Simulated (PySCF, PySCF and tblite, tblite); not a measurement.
# C₃H₁₁B₂OP: a path driven as rotation about a bond, and NMR exchange

How fast is rotation about a bond in C₃H₁₁B₂OP (`BPBOC(C)C`), and when do the exchanging lines merge?

Computed with tblite 0.8.0 (tight binding) and PySCF 2.14.0 (DFT, with response routines of our own); each step states its level. Atoms count from 0 throughout.

## (1) The molecule as given

18 atoms, charge 0, multiplicity 1; geometry from: force field or distance geometry start.

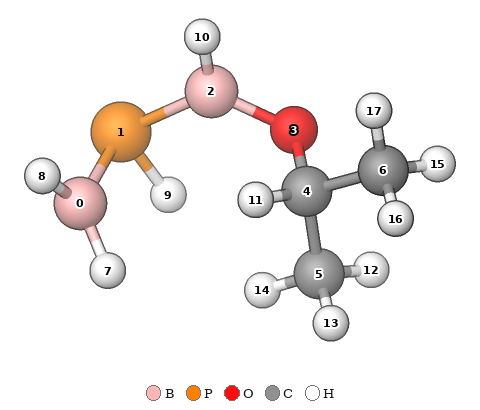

The starting geometry (boron pink, phosphorus orange, oxygen red, carbon grey, hydrogen white), atoms numbered.

## (2) GFN2-xTB relaxation, start minimum

Job settings and geometry (Å):

```
{"job": {"xc": "GFN2-xTB", "basis": "xTB", "kind": "relax"}, "charge": 0, "multiplicity": 1}
B      2.550300     1.308400     0.488300
P      2.866200    -0.315000    -0.497200
B      1.358800    -1.246100     0.267600
O      0.063300    -1.273400    -0.467800
C     -0.799900    -0.241300    -0.025200
C     -1.082100     0.689400    -1.218000
C     -2.103700    -0.858400     0.460700
H      1.800500     2.118600     0.054800
H      2.860600     1.377800     1.626700
H      2.154000     0.119700    -1.669100
H      1.451400    -1.792700     1.303700
H     -0.407100     0.390300     0.804500
H     -1.521500     0.123100    -2.053100
H     -1.775000     1.496900    -0.919100
H     -0.134200     1.168700    -1.553700
H     -2.582500    -1.464000    -0.326200
H     -2.810700    -0.066100     0.794300
H     -1.897000    -1.529700     1.331000
```

The run is started by

```bash
$ OMP_NUM_THREADS=1 python ens_run.py task.json out
```

One launch serves the whole session.

Output:

```text
step      E/eV     max force
  0    -573.36052    3.228
  1    -573.64127    1.884
  2    -573.76297    1.382
  3    -573.80064    0.534
  4    -573.82901    0.358
  5    -573.84016    0.296
  6    -573.85375    0.284
  7    -573.86327    0.260
  8    -573.87019    0.232
  9    -573.87610    0.275
 10    -573.88431    0.278
 11    -573.89645    0.372
 12    -573.91261    0.419
 13    -573.93036    0.349
 14    -573.94550    0.220
 15    -573.95284    0.182
 16    -573.95756    0.224
 17    -573.96277    0.187
 18    -573.96686    0.137
 19    -573.97060    0.176
 20    -573.97444    0.165
 21    -573.97896    0.192
 22    -573.98486    0.199
 23    -573.99381    0.196
 24    -574.00824    0.341
 25    -574.02308    0.664
 26    -574.04625    0.415
 27    -574.08624    0.535
 28    -574.10496    0.578
 29    -574.06207    1.137
 30    -574.14221    0.392
 31    -574.15932    0.421
 32    -574.18962    0.361
 33    -574.21387    0.330
 34    -574.23630    0.340
 35    -574.25769    0.309
 36    -574.27275    0.268
 37    -574.28794    0.276
 38    -574.30464    0.315
 39    -574.32049    0.312
 40    -574.33419    0.324
 41    -574.34710    0.302
 42    -574.36067    0.247
 43    -574.37284    0.211
 44    -574.38066    0.190
 45    -574.38577    0.191
 46    -574.39088    0.193
 47    -574.39631    0.161
 48    -574.40071    0.148
 49    -574.40374    0.138
 50    -574.40700    0.146
 51    -574.41126    0.151
 52    -574.41563    0.128
 53    -574.41874    0.103
 54    -574.42077    0.111
 55    -574.42255    0.095
 56    -574.42424    0.082
 57    -574.42543    0.066
 58    -574.42618    0.057
 59    -574.42692    0.066
 60    -574.42794    0.082
 61    -574.42920    0.086
 62    -574.43044    0.100
 63    -574.43156    0.090
 64    -574.43270    0.089
 65    -574.43392    0.077
 66    -574.43514    0.067
 67    -574.43623    0.087
 68    -574.43731    0.094
 69    -574.43870    0.099
 70    -574.44081    0.126
 71    -574.44357    0.123
 72    -574.44681    0.152
 73    -574.44953    0.150
 74    -574.45175    0.100
 75    -574.45332    0.105
 76    -574.45510    0.087
 77    -574.45692    0.102
 78    -574.45905    0.107
 79    -574.46238    0.123
 80    -574.46749    0.149
 81    -574.45451    0.598
 82    -574.47403    0.153
 83    -574.47775    0.144
 84    -574.48530    0.326
 85    -574.49280    0.147
 86    -574.49796    0.144
 87    -574.50844    0.204
 88    -574.51235    0.098
 89    -574.51593    0.114
 90    -574.51995    0.159
 91    -574.52203    0.186
 92    -574.52558    0.145
 93    -574.53079    0.172
 94    -574.53635    0.203
 95    -574.53991    0.228
 96    -574.54538    0.196
 97    -574.55261    0.238
 98    -574.56118    0.315
 99    -574.56735    0.298
100    -574.57678    0.184
101    -574.58335    0.280
102    -574.58833    0.325
103    -574.59326    0.182
104    -574.59727    0.153
105    -574.60095    0.109
106    -574.60418    0.096
107    -574.60654    0.110
108    -574.60776    0.080
109    -574.60877    0.121
110    -574.60970    0.068
111    -574.61052    0.052
112    -574.61096    0.059
113    -574.61143    0.045
114    -574.61186    0.046
115    -574.61223    0.042
116    -574.61256    0.053
117    -574.61291    0.061
118    -574.61340    0.069
119    -574.61418    0.070
120    -574.61552    0.089
121    -574.61756    0.108
122    -574.62019    0.118
123    -574.62319    0.118
124    -574.62581    0.104
125    -574.62798    0.097
126    -574.63023    0.094
127    -574.63125    0.111
128    -574.63315    0.102
129    -574.63480    0.108
130    -574.63816    0.231
131    -574.63996    0.158
132    -574.64259    0.105
133    -574.64478    0.151
134    -574.64699    0.108
135    -574.65243    0.103
136    -574.65613    0.135
137    -574.65898    0.265
138    -574.66409    0.219
139    -574.66854    0.148
140    -574.67474    0.183
141    -574.67644    0.085
142    -574.67871    0.086
143    -574.68369    0.115
144    -574.68626    0.123
145    -574.68846    0.114
146    -574.69031    0.146
147    -574.69298    0.133
148    -574.69780    0.144
149    -574.70079    0.139
150    -574.70296    0.120
151    -574.70464    0.112
152    -574.70634    0.086
153    -574.70753    0.111
154    -574.70835    0.061
155    -574.70901    0.053
156    -574.70950    0.058
157    -574.70999    0.064
158    -574.71058    0.046
159    -574.71124    0.050
160    -574.71191    0.070
161    -574.71282    0.080
162    -574.71399    0.070
163    -574.71544    0.078
164    -574.71700    0.072
165    -574.71787    0.111
166    -574.71905    0.058
167    -574.71961    0.051
168    -574.72044    0.076
169    -574.72087    0.075
170    -574.72146    0.048
171    -574.72184    0.048
172    -574.72225    0.050
173    -574.72264    0.049
174    -574.72300    0.042
175    -574.72328    0.029
176    -574.72346    0.030
177    -574.72357    0.032
178    -574.72364    0.025
179    -574.72370    0.019
180    -574.72375    0.012
181    -574.72379    0.016
182    -574.72382    0.013
183    -574.72385    0.011
184    -574.72389    0.010
185    -574.72391    0.012
186    -574.72394    0.013
187    -574.72397    0.013
188    -574.72399    0.012
189    -574.72403    0.011
190    -574.72406    0.012
191    -574.72409    0.011
192    -574.72412    0.009
193    -574.72415    0.010
194    -574.72417    0.012
195    -574.72420    0.013
196    -574.72423    0.013
197    -574.72425    0.012
198    -574.72428    0.015
199    -574.72431    0.015
200    -574.72434    0.017
201    -574.72438    0.015
202    -574.72442    0.015
203    -574.72446    0.015
204    -574.72450    0.017
205    -574.72455    0.020
206    -574.72460    0.018
207    -574.72466    0.014
208    -574.72469    0.012
209    -574.72472    0.012
210    -574.72475    0.014
211    -574.72478    0.014
212    -574.72481    0.012
213    -574.72484    0.012
214    -574.72486    0.015
215    -574.72490    0.019
216    -574.72496    0.025
217    -574.72505    0.024
218    -574.72513    0.018
219    -574.72520    0.017
220    -574.72526    0.015
221    -574.72531    0.017
222    -574.72535    0.015
223    -574.72539    0.013
224    -574.72542    0.013
225    -574.72543    0.008
226    -574.72544    0.007
227    -574.72545    0.006
228    -574.72546    0.007
229    -574.72546    0.006
230    -574.72547    0.006
231    -574.72548    0.005
232    -574.72548    0.005
233    -574.72549    0.005
234    -574.72549    0.006
235    -574.72550    0.005
236    -574.72550    0.005
237    -574.72550    0.005
238    -574.72551    0.005
239    -574.72551    0.004
240    -574.72551    0.004
241    -574.72552    0.003
```

Relaxing gained 1.365 eV and moved the atoms by 1.17 Å on average (rms).

## (3) Relaxed scan, rotation

Job settings and geometry (Å):

```
{"job": {"xc": "GFN2-xTB", "basis": "xTB", "coordinate": [["t", [1, 2, 3, 4], 0.5], ["t", [10, 2, 3, 4], 0.5]], "kind": "drive"}, "charge": 0, "multiplicity": 1}
B      3.418677     1.169512     0.805940
P      2.094862     0.791869    -0.373707
B      1.256463    -0.825204     0.099298
O     -0.039115    -1.075839     0.157808
C     -1.101795    -0.175130    -0.115944
C     -1.299046    -0.052948    -1.624261
C     -2.354405    -0.704477     0.576544
H      3.588038     2.266245     1.173547
H      4.160220     0.313982     1.102591
H      1.163467     1.805326    -0.302168
H      1.956663    -1.735934     0.344166
H     -0.845911     0.814097     0.295657
H     -1.541953    -1.025773    -2.045277
H     -2.106636     0.640842    -1.841491
H     -0.383950     0.309419    -2.088863
H     -2.608191    -1.684301     0.180262
H     -3.187064    -0.026138     0.412814
H     -2.179085    -0.799231     1.645114
```

Output:

```text
point  coordinate     E/eV
  0    -75.200     -574.68916
  1    -60.600     -574.59848
  2    -46.000     -574.45384
  3    -30.600     -574.31526
  4    -14.900     -574.22824
  5      0.500     -574.20492
  6     16.000     -574.23463
  7     31.600     -574.35732
  8     46.500     -574.48975
  9     61.300     -574.60187
 10     75.900     -574.66960
 11     90.200     -574.67681
```

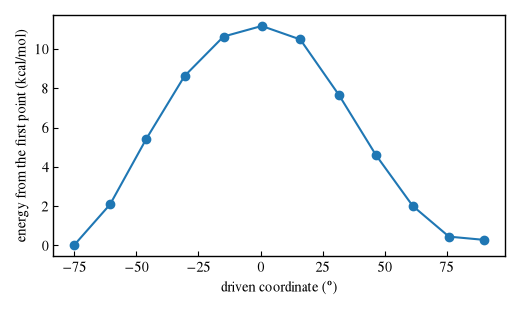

Energy along the scan.

## (4) Nudged elastic band, leg 1

The job, as its differences from that of step 3:

```diff
@@ -1,2 +1,2 @@
-{"job": {"xc": "GFN2-xTB", "basis": "xTB", "coordinate": [["t", [1, 2, 3, 4], 0.5], ["t", [10, 2, 3, 4], 0.5]], "kind": "drive"}, "charge": 0, "multiplicity": 1}
+{"job": {"xc": "GFN2-xTB", "basis": "xTB", "kind": "neb"}, "charge": 0, "multiplicity": 1}
 B      3.418677     1.169512     0.805940
```

Output:

```text
image   E - E0 / eV
  0       0.0000
  1       0.0985
  2       0.5152
  3       0.2037
  4       0.0780
  5       0.0415
  6       0.0324
```

The run did not converge, so its numbers are no properties of the molecule.

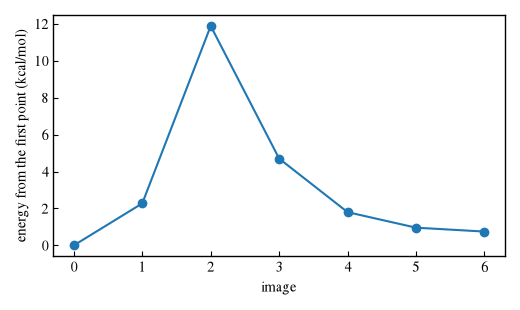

Energy along the band.

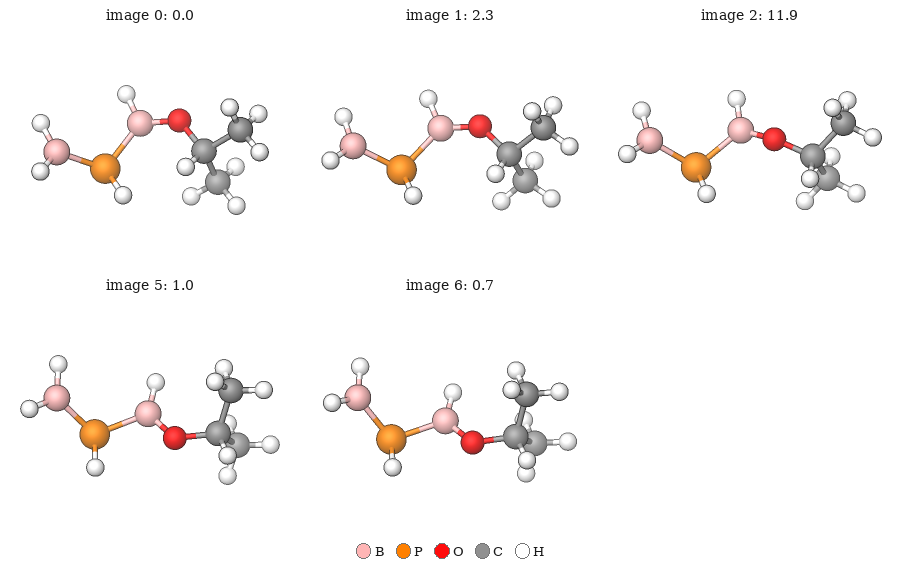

Images along the band, with energies in kcal/mol.

## (5) Saddle search, leg 1

Job settings and geometry (Å):

```
{"job": {"xc": "GFN2-xTB", "basis": "xTB", "kind": "saddle"}, "charge": 0, "multiplicity": 1}
B      3.773152     0.939147     1.001505
P      2.389150     1.003894    -0.172664
B      1.177180    -0.420540     0.123991
O     -0.080668    -0.142762     0.350838
C     -1.388203     0.066409    -0.101013
C     -1.452568    -0.212312    -1.602158
C     -2.357800    -0.825497     0.675144
H      4.109438     1.902546     1.573520
H      4.388060    -0.053629     1.092102
H      1.646510     2.125955     0.137095
H      1.603213    -1.526543     0.138077
H     -1.640807     1.124048     0.087034
H     -1.251476    -1.265871    -1.786304
H     -2.435803     0.037334    -1.992315
H     -0.700219     0.380053    -2.119196
H     -2.138635    -1.871594     0.477478
H     -3.380255    -0.615418     0.374266
H     -2.260270    -0.645220     1.742600
```

Output:

```text
step      E/eV     max force
  0    -574.20492   0.0442
  1    -574.21167   0.0582
  2    -574.21485   0.1051
  3    -574.21364   0.0369
  4    -574.21563   0.0361
  5    -574.21780   0.0535
  6    -574.22010   0.0408
  7    -574.22236   0.0778
  8    -574.22129   0.0207
  9    -574.22268   0.0277
 10    -574.22395   0.0319
 11    -574.22531   0.0223
 12    -574.22761   0.0312
 13    -574.22999   0.0260
 14    -574.23296   0.0433
 15    -574.23579   0.0555
 16    -574.23914   0.0382
 17    -574.24177   0.0444
 18    -574.24429   0.0556
 19    -574.24652   0.0500
 20    -574.24788   0.1616
 21    -574.24779   0.0116
 22    -574.24891   0.0149
 23    -574.24996   0.0169
 24    -574.25091   0.0169
 25    -574.25202   0.0320
 26    -574.25307   0.0180
 27    -574.25376   0.0486
 28    -574.25353   0.0052
 29    -574.25399   0.0150
 30    -574.25435   0.0154
 31    -574.25460   0.0088
 32    -574.25466   0.0100
 33    -574.25468   0.0014
lowest wavenumbers (cm-1): -245.3 32.6 45.2 88.8 119.3 181.1
```

Point group C1; 1 imaginary mode, 245i cm⁻¹, carried by O3, H10, B2. It was not shown to link both ends.

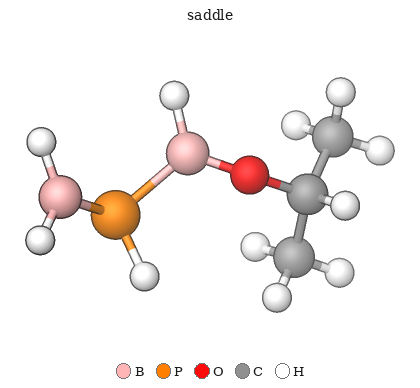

The saddle point.

## (6) Saddle search, leg 1

Job settings and geometry (Å):

```
{"job": {"xc": "GFN2-xTB", "basis": "xTB", "kind": "saddle"}, "charge": 0, "multiplicity": 1}
B      3.784311     0.943606     1.000098
P      2.426916     0.965195    -0.203551
B      1.204115    -0.434470     0.179586
O     -0.066142    -0.153708     0.298347
C     -1.380595     0.057687    -0.108989
C     -1.498261    -0.175058    -1.615320
C     -2.339784    -0.848554     0.667912
H      4.174005     1.923742     1.504860
H      4.332304    -0.077237     1.170492
H      1.679218     2.105715     0.011568
H      1.632441    -1.525402     0.356572
H     -1.639104     1.107714     0.111135
H     -1.277407    -1.213170    -1.853312
H     -2.506467     0.059667    -1.946385
H     -0.792494     0.460107    -2.144705
H     -2.127698    -1.896770     0.471602
H     -3.359876    -0.629415     0.364266
H     -2.245483    -0.669650     1.735825
```

Output:

```text
step      E/eV     max force
  0    -574.21030   0.3175
  1    -574.21625   0.1562
  2    -574.21941   0.0803
  3    -574.22219   0.0771
  4    -574.22528   0.0907
  5    -574.22838   0.0859
  6    -574.23216   0.0679
  7    -574.23520   0.0484
  8    -574.23788   0.1134
  9    -574.23655   0.0203
 10    -574.23831   0.0255
 11    -574.23994   0.0093
 12    -574.24204   0.0260
 13    -574.24083   0.0062
 14    -574.24202   0.0100
 15    -574.24318   0.0114
 16    -574.24430   0.0078
 17    -574.24577   0.0175
 18    -574.24714   0.0200
 19    -574.24843   0.0211
 20    -574.24961   0.0194
 21    -574.25109   0.0221
 22    -574.25221   0.0375
 23    -574.25320   0.0333
 24    -574.25365   0.0802
 25    -574.25375   0.0205
 26    -574.25422   0.0159
 27    -574.25450   0.0243
 28    -574.25464   0.0077
 29    -574.25402   0.0864
 30    -574.25464   0.0246
 31    -574.25467   0.0014
lowest wavenumbers (cm-1): -245.3 32.2 45.3 88.8 119.4 180.9
```

Point group C1; 1 imaginary mode, 245i cm⁻¹, carried by O3, H10, B2. It was not shown to link both ends.

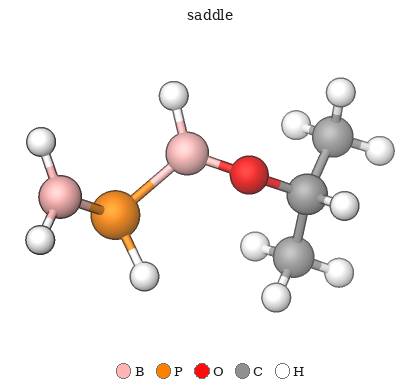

The saddle point.

## (7) Shieldings, start: revPBE/pcSseg-1 in water

Job settings and geometry (Å):

```
{"job": {"kind": "nmr", "xc": "revPBE", "basis": "pcSseg-1", "solvent": "water", "pop": false}, "charge": 0, "multiplicity": 1}
B      3.418677     1.169512     0.805940
P      2.094862     0.791869    -0.373707
B      1.256463    -0.825204     0.099298
O     -0.039115    -1.075839     0.157808
C     -1.101795    -0.175130    -0.115944
C     -1.299046    -0.052948    -1.624261
C     -2.354405    -0.704477     0.576544
H      3.588038     2.266245     1.173547
H      4.160220     0.313982     1.102591
H      1.163467     1.805326    -0.302168
H      1.956663    -1.735934     0.344166
H     -0.845911     0.814097     0.295657
H     -1.541953    -1.025773    -2.045277
H     -2.106636     0.640842    -1.841491
H     -0.383950     0.309419    -2.088863
H     -2.608191    -1.684301     0.180262
H     -3.187064    -0.026138     0.412814
H     -2.179085    -0.799231     1.645114
```

Output:

```text
coarse grid: 14960 points
cycle   1  E = -586.8682749062  dE =  4.534e-01  |g| = 7.461e-01  |ddm| = 3.640e+00
cycle   2  E = -586.5318255697  dE =  3.364e-01  |g| = 1.465e+00  |ddm| = 2.028e+00
cycle   3  E = -586.9757134274  dE = -4.439e-01  |g| = 3.025e-01  |ddm| = 1.549e+00
cycle   4  E = -586.9955166567  dE = -1.980e-02  |g| = 5.658e-02  |ddm| = 2.638e-01
cycle   5  E = -586.9962234683  dE = -7.068e-04  |g| = 2.327e-02  |ddm| = 7.561e-02
cycle   6  E = -586.9963778702  dE = -1.544e-04  |g| = 7.666e-03  |ddm| = 3.842e-02
cycle   7  E = -586.9963954436  dE = -1.757e-05  |g| = 2.344e-03  |ddm| = 1.049e-02
cycle   8  E = -586.9963971870  dE = -1.743e-06  |g| = 4.644e-04  |ddm| = 2.772e-03
final grid: 138272 points
cycle   9  E = -587.0597476304  dE = -5.595e-05  |g| = 2.138e-02  |ddm| = 5.351e-02
cycle  10  E = -587.0594831164  dE =  2.645e-04  |g| = 4.279e-02  |ddm| = 4.298e-02
cycle  11  E = -587.0598381693  dE = -3.551e-04  |g| = 5.574e-03  |ddm| = 3.115e-02
cycle  12  E = -587.0598454532  dE = -7.284e-06  |g| = 6.008e-04  |ddm| = 5.679e-03
cycle  13  E = -587.0598455498  dE = -9.657e-08  |g| = 2.261e-04  |ddm| = 9.330e-04
cycle  14  E = -587.0598455644  dE = -1.465e-08  |g| = 6.447e-05  |ddm| = 3.079e-04
cycle  15  E = -587.0598455658  dE = -1.354e-09  |g| = 1.933e-05  |ddm| = 9.202e-05
cycle  16  E = -587.0598455659  dE = -1.307e-10  |g| = 5.390e-06  |ddm| = 2.827e-05
converged SCF energy = -587.0598455659

GIAO shielding tensors (ppm)
atom      isotropic    diamagn.    paramagn.     s11        s22        s33       span
  0 B       24.072     197.265    -173.193    -75.533      3.162    144.588    220.122
  1 P      375.721     973.557    -597.836    193.695    429.439    504.030    310.335
  2 B       56.642     198.142    -141.500     19.332     53.147     97.446     78.113
  3 O       74.477     396.792    -322.315   -104.358     29.006    298.783    403.141
  4 C      106.503     245.910    -139.407     75.165     95.956    148.388     73.223
  5 C      157.159     250.003     -92.843    137.908    151.665    181.905     43.997
  6 C      157.246     246.653     -89.406    140.128    148.420    183.192     43.064
  7 H       23.594      29.742      -6.147     15.006     27.372     28.406     13.400
  8 H       23.799      30.114      -6.315     15.046     27.951     28.401     13.355
  9 H       26.644      34.709      -8.064     22.032     27.444     30.457      8.426
 10 H       25.874      31.762      -5.887     23.993     25.421     28.209      4.216
 11 H       26.981      34.679      -7.698     23.724     28.005     29.215      5.491
 12 H       30.537      30.788      -0.251     27.762     28.808     35.042      7.280
 13 H       30.458      30.387       0.071     26.717     28.151     36.507      9.790
 14 H       30.059      32.692      -2.632     25.091     30.491     34.596      9.506
 15 H       30.316      29.681       0.635     27.408     28.690     34.850      7.443
 16 H       30.419      29.082       1.337     26.524     28.362     36.372      9.849
 17 H       30.186      30.237      -0.051     26.354     28.090     36.113      9.759
```

Wall time 16 s (1 thread of Arm Neoverse V2, shared host); peak memory 0.75 GiB.

This run: HOMO -6.32 eV, LUMO -2.28 eV; dipole 3.73 D.

(Part 1 of 2 ends here.)
